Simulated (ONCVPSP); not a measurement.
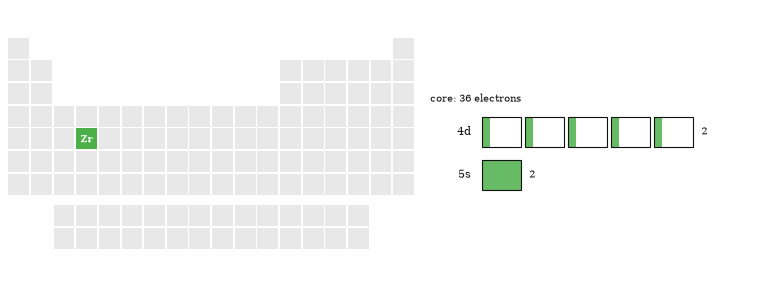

Left, the place of zirconium in the periodic table; right, the valence shells of the reference configuration: a box for each of the 2l + 1 orbitals, shaded by the share of the shell that is filled, with the electron count at the right.

**Zr: pseudopotential generation**

Zirconium (Zr, Z = 40), core [Kr], reference valence 4d2 5s2, valence charge 4. Level asked for: ONCV potential, LDA (Perdew-Wang 92), scalar-relativistic, made with ONCVPSP 4.0.1.

### Input
```
# ATOM AND REFERENCE CONFIGURATION
# atsym  z   nc   nv     iexc    psfile
  Zr 40.00    8    2  -001012      upf
#
#   n    l    f
    1    0    2.00
    2    0    2.00
    2    1    6.00
    3    0    2.00
    3    1    6.00
    3    2   10.00
    4    0    2.00
    4    1    6.00
    4    2    2.00
    5    0    2.00
#
# PSEUDOPOTENTIAL AND OPTIMIZATION
# lmax
    2
#
#   l,   rc,      ep,       ncon, nbas, qcut
    0    2.35    0.00    4    7    3.10
    1    2.45    0.07    3    5    3.30
    2    2.50    0.00    4    9    7.30
#
# LOCAL POTENTIAL
# lloc, lpopt,  rc(5),   dvloc0
    4    5    1.95   -1.00
#
# VANDERBILT-KLEINMAN-BYLANDER PROJECTORs
# l, nproj, debl
    0    2    2.70
    1    2    0.70
    2    2    1.30
#
# MODEL CORE CHARGE
# icmod, fcfact, rcfact
    0    0.00    0.00
#
# LOG DERIVATIVE ANALYSIS
# epsh1, epsh2, depsh
   -2.00    5.00    0.02
#
# OUTPUT GRID
# rlmax, drl
    6.00    0.01
#
# TEST CONFIGURATIONS
# ncnf
    4
# nvcnf
#   n    l    f
    2
    4    2    2.00
    5    0    1.00
#
    2
    4    2    2.00
    5    0    0.00
#
    2
    4    2    1.00
    5    0    0.00
#
    2
    4    2    3.00
    5    0    0.00
#
```

Hardware: 1 CPU thread, shared host.

Launched with:
```bash
oncvpsp.x < Zr.dat > Zr.out
```

### Output (extracts)
```
ONCVPSP  (Optimized Norm-Conservinng Vanderbilt PSeudopotential)
scalar-relativistic version 4.0.1

ONCVPSP  (Optimized Norm-Conservinng Vanderbilt PSeudopotential)
scalar-relativistic version 4.0.1 03/01/2019

While it is not required under the terms of the GNU GPL, it is
suggested that you cite D. R. Hamann, Phys. Rev. B 88, 085117 (2013)
in any publication utilizing these pseudopotentials.

test_data: must have ncon+3 <= nbas <= ncon+5, l=   1
 for nproj=2
ERROR: test_data found   1 ERROR; stopping
```

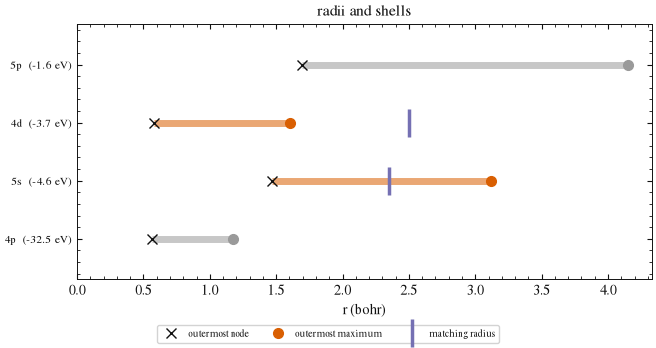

Outer shells of the all-electron reference atom: each bar runs from the outermost node (or the nucleus) to the outermost maximum of u(r); the tick is the radius chosen for the pseudo-wave. Shells without a tick have no pseudo-wave of their own. Levels, nodes and maxima are from ld1.x, scalar-relativistic.

- Radii against the shells: 5s: 2.35 bohr, between node and maximum; 4d: 2.50 bohr, outside the maximum.

### What the run reported

```
quantity                   value
 outcome  refused by the program
```

### What went wrong

The generator stopped with the message “test_data: must have ncon+3 <= nbas <= ncon+5, l= 1”. In words: the input breaks a rule of the program on the basis size: nbas must lie between ncon + 3 and ncon + 5.

Cost: the ONCVPSP run behind this lasted 0.01 s of wall time on one thread (processor not recorded).
